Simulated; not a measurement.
# Kr²⁺ in [Ar] 3d9.75 4s2 4p4.25: an all-electron calculation

What are the levels of the krypton ion Kr2+, how large are its shells, and how does its energy divide?

The numbers are computed with a radial shooting solver on a logarithmic mesh, Libxc functionals (scalar-relativistic Kohn-Sham, Wu-Cohen GGA, spin-polarised, spherical densities, finite nucleus; open shells are filled with parallel spins first), except any that are marked as measured or tabulated.

### Step 1. Starting point

- element: krypton (Z = 36)
- charge: +2
- electrons: 34
- configuration: [Ar] 3d9.75 4s2 4p4.25
- nuclear rms radius: 4.1884 fm

In the logs a row gives level, spin channel, occupation and eigenvalue; Etot, Ekin, Encl (electron-nucleus), Eh (Hartree) and Exc are energies, all in hartree; err is the last residual, it the number of iterations.

### Step 2. The run

The run's settings:

```text
Z 36
configuration [Ar] 3d9.75 4s2 4p4.25 5s0 4d0 5p0 4f0
relativity scalar-relativistic
functional wc,pbe
spin polarised
nucleus finite rms 4.1884 fm
c 137.035999084
```

Command:

```bash
$ python run_ks.py task.json out
```

The same process makes all the runs of this session.

Standard output:

```text
1s      1   1.0000        -521.31524746
2s      1   1.0000         -69.61979415
2p      1   3.0000         -61.70580845
3s      1   1.0000         -10.76437074
3p      1   3.0000          -8.24217760
3d      1   5.0000          -4.06468765
4s      1   1.0000          -1.75270513
4p      1   3.0000          -1.18869074
5s      1   0.0000          -0.46948943
4d      1   0.0000          -0.46977922
5p      1   0.0000          -0.34312566
4f      1   0.0000          -0.14754378
1s      2   1.0000        -521.30923586
2s      2   1.0000         -69.60614333
2p      2   3.0000         -61.69263420
3s      2   1.0000         -10.74150832
3p      2   3.0000          -8.21856395
3d      2   4.7500          -4.03894204
4s      2   1.0000          -1.68831045
4p      2   1.2500          -1.12529737
5s      2   0.0000          -0.44972139
4d      2   0.0000          -0.42638450
5p      2   0.0000          -0.32876095
4f      2   0.0000          -0.14189777
Etot -2787.5726588619523
Ekin 2851.3851464504532
Encl -6689.888611086386
Eh 1145.9248360102392
Exc -94.99403023625895
err 5.306375277245758e-09
it 15
```

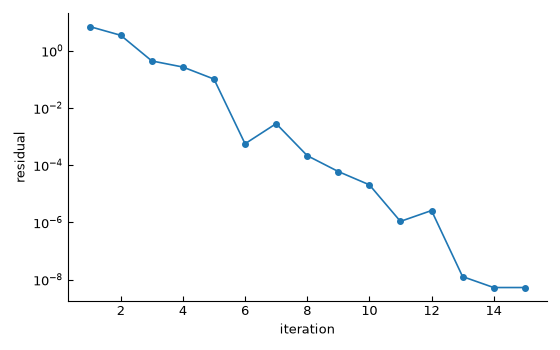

Residual of the self-consistent cycle.

### Step 3. Radial structure

Sizes of the orbitals, from the radial functions (bohr):

```
  level  occupation  energy (eV)      <r>  outermost maximum (interpolated)  90 % within  nodes
  1s up           1     -14185.7  0.04150                            0.0271       0.0742      0
1s down           1     -14185.5  0.04150                            0.0271       0.0742      0
  2s up           1      -1894.5   0.1836                             0.154        0.284      1
2s down           1      -1894.1   0.1836                             0.154        0.284      1
  2p up           3      -1679.1   0.1601                             0.123        0.261      0
2p down           3      -1678.7   0.1601                             0.123        0.261      0
  3s up           1      -292.91   0.5294                             0.466        0.787      2
3s down           1      -292.29   0.5294                             0.467        0.787      2
  3p up           3      -224.28   0.5390                             0.462        0.821      1
3p down           3      -223.64   0.5389                             0.463        0.821      1
  3d up           5      -110.61   0.5512                             0.409        0.901      0
3d down        4.75      -109.91   0.5505                             0.410        0.899      0
  4s up           1      -47.694    1.486                              1.31         2.18      3
4s down           1      -45.941    1.487                              1.30         2.18      3
  4p up           3      -32.346    1.709                              1.47         2.54      2
4p down        1.25      -30.621    1.722                              1.47         2.57      2
  4d up           0      -12.783    2.621                              2.11         4.07      1
  5s up           0      -12.775    3.720                              3.43         5.33      4
5s down           0      -12.238    3.802                              3.48         5.45      4
4d down           0      -11.603    2.760                              2.18         4.31      1
```

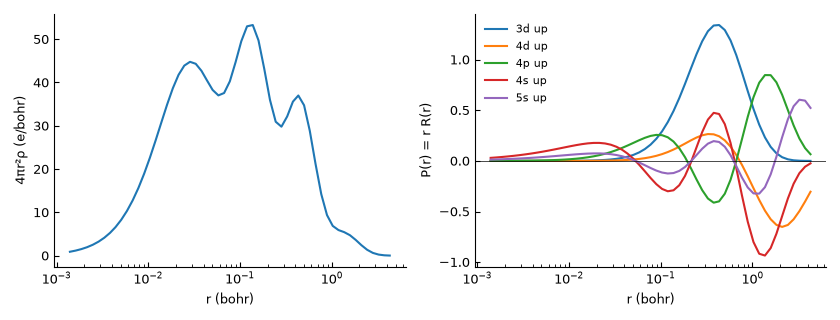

Left: shells in the radial density. Right: radial functions of the outer levels.

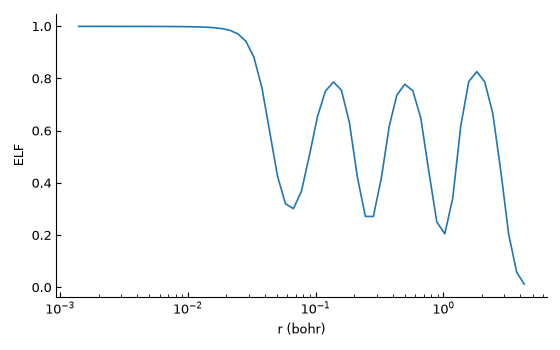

Electron localisation function against radius.

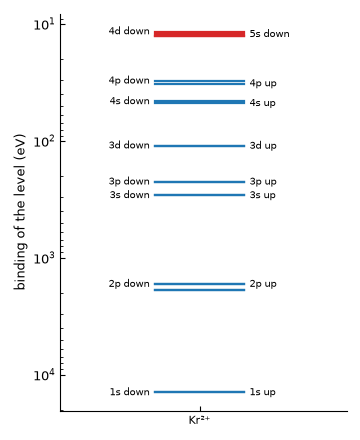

Level scheme on a logarithmic scale; filled levels blue, empty ones red.

Radial Coulomb (F) and exchange (G) integrals, eV:

```
integral  shells   value
      F0  4p, 4p  14.349
      F2  4p, 4p   7.573
      F0  4p, 4s  15.290
      G1  4p, 4s  10.274
      F0  4p, 3d  18.605
      F2  4p, 3d   4.007
      G1  4p, 3d   1.336
      G3  4p, 3d   1.246
      F0  4p, 4d  11.079
      F2  4p, 4d   5.110
```

X-ray form factor f at sin θ/λ (1/Å): 0.05: 33.53, 0.15: 30.41, 0.25: 26.33, 0.4: 21.33, 0.6: 16.50, 1: 9.77, 1.5: 6.39.

### Step 4. Summary of results

| quantity | value |
| --- | --- |
| total energy | -2787.57266 hartree |
| exchange-correlation share of it | 3.41 % |
| −T/E | 1.0229 |
| highest occupied level | 4p down, -30.621 eV |
| most extended occupied level | 4p down, <r> = 1.72 bohr |
| radius at density 0.001 e/bohr³ | 3.46 bohr |
| maxima of the radial density | 3 |

**Reading.** 4 principal shells are occupied and 3 maxima appear in the radial density; where shells overlap, one shows as a shoulder or not at all. Relativity lifts −T/E to 1.023. This is not the tabulated ground configuration, so its levels and sizes aren't those of the ground state, and no measured value stands beside it.

Time and hardware: the run behind this took 0.25 s (wall time) on one thread (processor not recorded).
